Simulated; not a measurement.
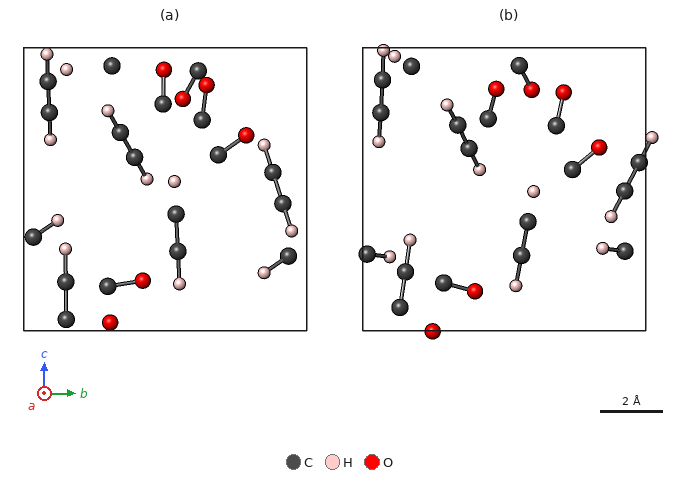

The structure of an amorphous cell of composition H2C3O before (left) and after (right) a relaxation, at one scale.

A ball-and-stick model of the cell of the calculation, seen along the a axis.

The cell holds 6 C2H2 + 6 CO. The run prepares the start of a later molecular dynamics calculation, from a guessed geometry.

The calculation used an electronic-structure code, DFT LDA, scalar-relativistic, plane waves, PAW.

Input file:
```yaml
accuracy: low
crystal:
  lattice:
    - [9.157714, 0.0, 0.0]
    - [0.0, 9.157714, 0.0]
    - [0.0, 0.0, 9.157714]
  atoms:
    - { symbol: C, position: [0.8795315, 0.1489384, 0.1720405] }
    - { symbol: C, position: [0.8845209, 0.1503685, 0.0393402] }
    - { symbol: H, position: [0.8888938, 0.1516219, -0.0769656] }
    - { symbol: H, position: [0.8751586, 0.147685, 0.2883463] }
    - { symbol: C, position: [0.6425955, 0.9360195, 0.2633482] }
    - { symbol: C, position: [0.5834807, 1.0341035, 0.3305886] }
    - { symbol: H, position: [0.5316692, 1.1200697, 0.3895218] }
    - { symbol: H, position: [0.694407, 0.8500533, 0.204415] }
    - { symbol: C, position: [0.8680285, 0.9164428, 0.448863] }
    - { symbol: C, position: [0.8030964, 0.8811053, 0.559187] }
    - { symbol: H, position: [0.7461863, 0.8501336, 0.655881] }
    - { symbol: H, position: [0.9249386, 0.9474145, 0.352169] }
    - { symbol: C, position: [0.2431423, 0.090644, 0.7712006] }
    - { symbol: C, position: [0.3179527, 0.0861712, 0.880835] }
    - { symbol: H, position: [0.3835207, 0.0822509, 0.9769246] }
    - { symbol: H, position: [0.1775744, 0.0945642, 0.675111] }
    - { symbol: C, position: [0.9059846, 0.3417884, 0.7003215] }
    - { symbol: C, position: [0.8198645, 0.3919867, 0.6125732] }
    - { symbol: H, position: [0.7443841, 0.4359832, 0.5356658] }
    - { symbol: H, position: [0.981465, 0.2977919, 0.777229] }
    - { symbol: C, position: [0.991494, 0.5386966, 0.4118227] }
    - { symbol: C, position: [0.9744409, 0.545176, 0.2802799] }
    - { symbol: H, position: [0.9594945, 0.550855, 0.1649885] }
    - { symbol: H, position: [1.0064403, 0.5330176, 0.527114] }
    - { symbol: O, position: [0.2826203, 0.4955366, 0.9220315] }
    - { symbol: C, position: [0.3169019, 0.4928464, 0.8012156] }
    - { symbol: O, position: [0.2305752, 0.4209586, 0.1765281] }
    - { symbol: C, position: [0.2410209, 0.2974141, 0.156364] }
    - { symbol: O, position: [0.7364002, 0.5626531, 0.8191052] }
    - { symbol: C, position: [0.7908414, 0.6173078, 0.9182414] }
    - { symbol: O, position: [0.5900717, 0.3056762, 1.0284074] }
    - { symbol: C, position: [0.6747939, 0.3121203, 0.9358895] }
    - { symbol: O, position: [0.0655754, 0.6465839, 0.8679287] }
    - { symbol: C, position: [0.0476665, 0.63087, 0.7445946] }
    - { symbol: O, position: [0.5332728, 0.7867084, 0.6904472] }
    - { symbol: C, position: [0.4965392, 0.6883991, 0.6214191] }
basis:
  ecutwfc: 420.0
kpoints:
  mp_grid: { grid: [1, 1, 1] }
hamiltonian:
  xc: lda
scf:
  occupations: { method: fermi_dirac, width: 0.02 }
  lower_state_search: "off"
relax:
  f_tol: 0.3
  max_steps: 15
  adjacent_minimum: "off"
output:
  write_density: true
  write_potential: true
  elf: true
  volumetric_format: npy
```

Launched with:
```bash
dft run input.yaml --threads 1 --pin off --max-ram 3072MiB --backend cpu --events-out ev --progress --plain --runs-dir out
```

**Describe what moved and what it gained.**

The relaxation stopped without meeting its thresholds, so the last structure isn't shown to be converged. It used up its limit of 15 steps. The atom that moves furthest is H11 (1.68 Å roughly along [1 3 0]). Largest moves by element: H 1.68 Å, C 1.30 Å, O 1.05 Å. The lattice vectors keep their values. Some distances before and after: O25–C26 1.150 → 1.128 Å, C10–H11 1.066 → 1.082 Å, C13–C14 1.216 → 1.204 Å, C1–C2 1.216 → 1.206 Å. After 13 accepted moves (14 points after the start) the energy has fallen by 58.6 meV per atom. Largest force component: 2.9 eV/Å at the start, 0.5 eV/Å at the end. The line search rejected the trial step at point 8 of the run, counted from 0. The forces were under the threshold at step 9 (counted from 0), but the run went on from there. Cost: 58 s on 1 thread of Arm Neoverse V2, on a shared host, peak memory 0.53 GiB.

Limits of the set-up: the program's low-accuracy preset was used.
